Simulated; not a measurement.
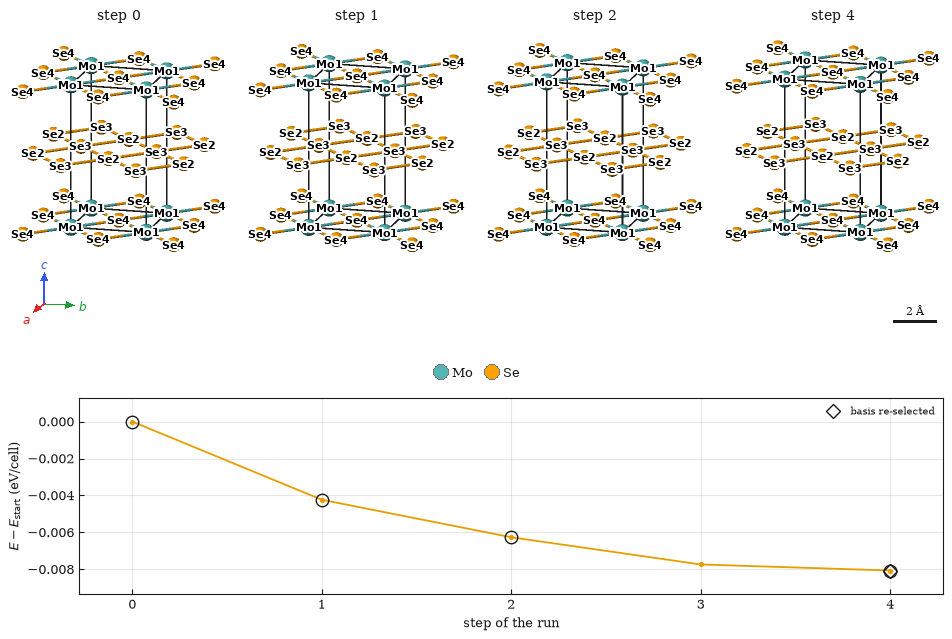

Frames of a relaxation of solid MoSe3 (a generated structure, set up in P4/mmm) (coarse preliminary run), marked on the history of the run. A ball-and-stick model of the cell of the calculation, seen slightly off an axis.

Level of theory: DFT PBE, scalar-relativistic, plane waves, PAW.

The input:
```yaml
crystal:
  lattice:
    - [3.7128395154, 0.0, 0.0]
    - [0.0, 3.7128395154, 0.0]
    - [0.0, 0.0, 6.9936255022]
  atoms:
    - { symbol: Mo, position: [0.0, 0.0, 0.0], spin: 2.65 }
    - { symbol: Se, position: [0.0, 0.5, 0.5] }
    - { symbol: Se, position: [0.5, 0.0, 0.5] }
    - { symbol: Se, position: [0.5, 0.5, 0.0] }
basis:
  ecutwfc: 420
kpoints:
  mp_grid: { grid: [6, 6, 4] }
hamiltonian:
  xc: pbe
scf:
  occupations: { method: gaussian, width: 0.1 }
  lower_state_search: "off"
output:
  forces: true
  stress: true
  eigenvalues: true
  populations: true
magnetization:
  spin_polarized: true
relax:
  adjacent_minimum: "off"
  f_tol: 0.04
  max_steps: 70
  cell: { stress_tol: 0.4 }
```

Launched with:
```bash
dft run input.yaml --threads 1 --pin off --max-ram 2048MiB --backend cpu --events-out ev --progress --plain --runs-dir out
```

**Describe the path.**

The energy falls by 8.1 meV per cell of the calculation in 3 accepted moves (4 points after the start). All forces vanish by symmetry, so only the cell relaxes. The pressure goes from 0.91 to 0.14 GPa. At 1 point the geometry stayed and the basis and grid were re-selected for the new cell (energy shift of 0.3 meV per cell of the calculation at most each time). No atom moves by more than 0.005 Å relative to the cell. The drawn cell changes as follows: a = b 3.713 → 3.721 Å (+0.2 %), c 6.994 → 7.270 Å (+4.0 %); the volume changes by +4.4 %. Near-neighbour distances that change, for instance: Mo1–Se4 2.625 → 2.631 Å, Se2–Se3 2.625 → 2.631 Å. The space group stays P4/mmm (No. 123). The run took 68 s on 1 thread of Arm Neoverse V1, on a shared host, peak memory 0.47 GiB. Energy changes below include the shifts from bases selected anew. From step 0 to 1: volume +2.6 %, energy −4.2 meV per cell of the calculation. From step 1 to 2: volume +0.3 %, energy −2.0 meV per cell of the calculation. From step 2 to 4: volume +1.4 %, energy −1.8 meV per cell of the calculation.
